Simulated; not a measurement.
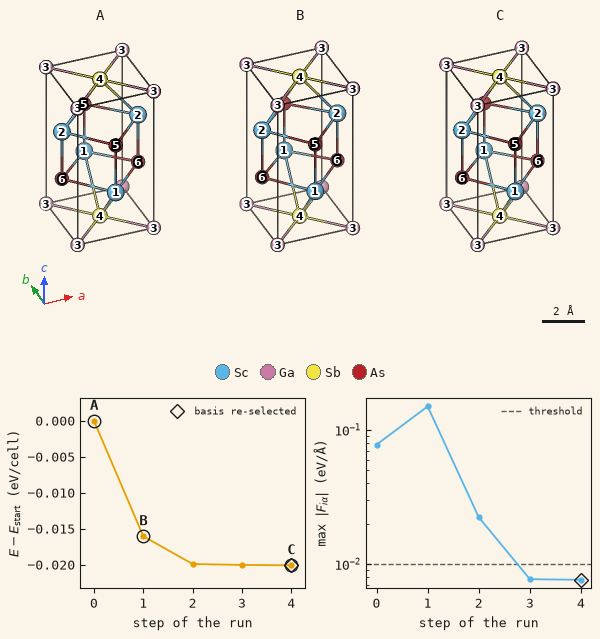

Frames of a relaxation of crystalline Sc₂GaSbAs₂ (a generated structure, set up in P-4m2), marked on the history of the run. A ball-and-stick model of the cell of the calculation, seen from a free direction.

All numbers below come from DFT PBE, scalar-relativistic, plane waves, PAW.

The input:
```yaml
crystal:
  lattice:
    - [3.9952396683, 0.0, 0.0]
    - [0.0, 3.9952396683, 0.0]
    - [0.0, 0.0, 7.8866143115]
  atoms:
    - { symbol: Sc, position: [0.5, 0.0, 0.3220336267] }
    - { symbol: Sc, position: [0.0, 0.5, 0.6779663733] }
    - { symbol: Ga, position: [0.0, 0.0, 0.0] }
    - { symbol: Sb, position: [0.5, 0.5, 0.0] }
    - { symbol: As, position: [0.5, 0.0, 0.6669596454] }
    - { symbol: As, position: [0.0, 0.5, 0.3330403546] }
basis:
  ecutwfc: 420
kpoints:
  mp_grid: { grid: [10, 10, 6] }
hamiltonian:
  xc: pbe
scf:
  occupations: { method: gaussian, width: 0.1 }
output:
  forces: true
  stress: true
  eigenvalues: true
  write_density: true
  write_potential: true
  elf: true
  volumetric_format: npy
relax:
  adjacent_minimum: "off"
  f_tol: 0.01
  max_steps: 80
  cell: { stress_tol: 0.05 }
```

Command:
```bash
dft run input.yaml --threads 1 --pin off --max-ram 2560MiB --backend cpu --events-out ev --progress --plain --runs-dir out
```

Q: Describe the path.

A: The largest moves relative to the cell, 0.028 Å, are those of As5 and As6. As5 goes along −c. By element the largest moves are As 0.028 Å, Sc 0.011 Å. Ga and Sb stay in place. The volume changes by +0.2 %, with a = b 3.995 → 3.958 Å (−0.9 %), c 7.887 → 8.051 Å (+2.1 %). Near-neighbour distances that change, for instance: Sc1–Sb4 3.231 → 3.271 Å, Ga3–Sb4 2.825 → 2.799 Å, Sc1–As6 2.826 → 2.801 Å, Sc1–As5 2.720 → 2.738 Å. The space group stays P-4m2 (No. 115). Over 3 accepted moves (4 points after the start) the energy falls by 20.1 meV per cell of the calculation. The largest force component goes from 0.078 to 0.0076 eV/Å. Pressure: −0.31 GPa at the start and 0.01 GPa at the end. At 1 point the geometry stayed and the basis and grid were re-selected for the new cell (energy shift of 0.1 meV per cell of the calculation at most each time). The run took 4.8 min on 1 thread of Arm Neoverse V2, on a shared host, peak memory 0.66 GiB. Energy changes below include the shifts from bases selected anew. From step 0 to 1: As atoms move most (0.05 Å), energy −16.0 meV per cell of the calculation. From step 1 to 4: As atoms move most (0.02 Å), volume +0.2 %, energy −4.0 meV per cell of the calculation.

```csv
step,"E − E(0), meV/atom","largest force component, eV/Å","pressure, GPa","volume, Å³/atom",note
0,0.00,0.0777,-0.31,20.981,
1,-2.67,0.1498,0.30,20.985,
2,-3.32,0.0223,0.03,21.025,
3,-3.34,0.0077,0.01,21.026,
4,-3.35,0.0076,0.01,21.026,"same geometry, new basis"
```
